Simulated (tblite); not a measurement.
# Run report: CH11BNSi3, frequency calculation

System: CH11BNSi3, multiplicity 2, SMILES [SiH2]BC[SiH2]N[SiH3].
Method: GFN2-xTB harmonic vibrations, gas phase (tblite 0.8.0).

It belongs to a series of runs on one base structure; here: H removed from Si.

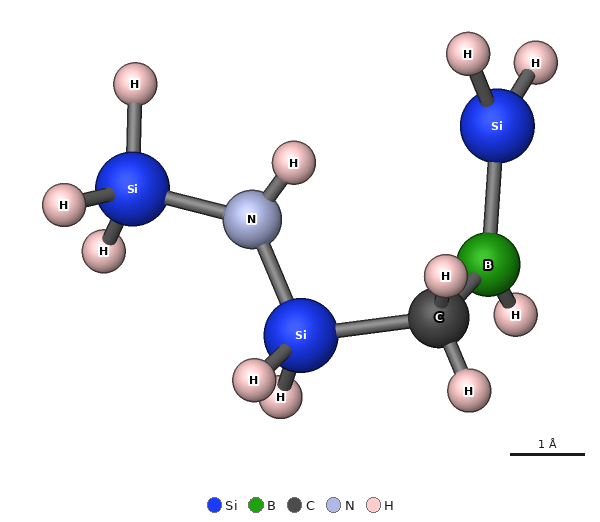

**Figure 1.** The input geometry (ball-and-stick view, seen at a tilt).

### The input
```
{"job": {"kind": "ir", "xc": "GFN2-xTB", "basis": "xTB"}, "charge": 0, "multiplicity": 2}
Si    -2.494940     0.252861     1.195538
B     -1.872088    -1.114419     0.059756
C     -1.119576    -0.774385    -1.289949
Si     0.759123    -0.659636    -0.981724
N      0.988556     0.537941     0.252412
Si     2.464544     1.033939     1.001338
H     -3.154142     0.156580     2.507140
H     -2.452069     1.709750     0.959469
H     -1.983943    -2.252364     0.351453
H     -1.429953     0.173761    -1.734525
H     -1.262057    -1.537238    -2.055583
H      1.333807    -1.911769    -0.481264
H      1.450268    -0.275425    -2.226261
H      0.216637     1.173946     0.372712
H      2.068060     1.912846     2.103531
H      3.145763    -0.170647     1.470564
H      3.335010     1.756287     0.065321
```

The first line tells a small driver script what to run in tblite; the rest is the geometry in Å.

Machine: 1 CPU thread, shared host.

Launch command:
```bash
OMP_NUM_THREADS=1 python <driver script> task.json out
```

### What the program printed
```
mode    cm-1     km/mol
  1      34.8      0.62
  2      52.4      0.33
  3      57.9      0.12
  4      94.1      1.39
  5     125.3      1.84
  6     167.3      0.46
  7     204.6      5.33
  8     239.4      1.14
  9     276.0      2.64
 10     295.0     78.27
 11     438.0     30.01
 12     453.8     39.92
 13     494.5     84.27
 14     543.7     12.90
 15     570.3     29.48
 16     601.1     80.05
 17     616.0     16.48
 18     650.0     64.26
 19     724.6     92.95
 20     741.0    102.01
 21     750.5    368.29
 22     760.8    196.15
 23     793.0     44.60
 24     805.2    240.73
 25     811.2    244.22
 26     835.2    369.64
 27     877.4    198.10
 28     940.8     30.15
 29     984.3    229.09
 30    1035.3     92.05
 31    1118.0    105.24
 32    1158.2     42.72
 33    1199.3    270.19
 34    1485.0      3.43
 35    2152.0    201.36
 36    2155.0    539.38
 37    2205.7    331.50
 38    2206.9    456.98
 39    2235.2    123.59
 40    2242.4    318.54
 41    2271.3    392.61
 42    2548.6    147.17
 43    2947.3     54.67
 44    2980.1     50.47
 45    3463.0      4.77
```

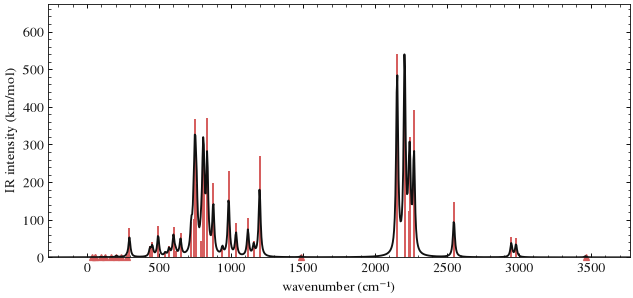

**Figure 2.** Harmonic infrared spectrum, unscaled: sticks (degenerate modes added up, dark ones marked on the axis) with a Lorentzian envelope of 16 cm⁻¹ full width, scaled to the tallest stick. 45 modes from 35 to 3463 cm⁻¹, none imaginary. The strongest line is at 2155 cm⁻¹ (539 km/mol).

### Summary

```tsv
quantity	value
outcome	converged
total energy	−464.8537 eV
zero-point energy	69.1080 kcal/mol
wall time	0.72 s
peak memory	0.17 GiB
```

Hardware: one thread of Arm Neoverse V1. The machine was shared with other jobs.
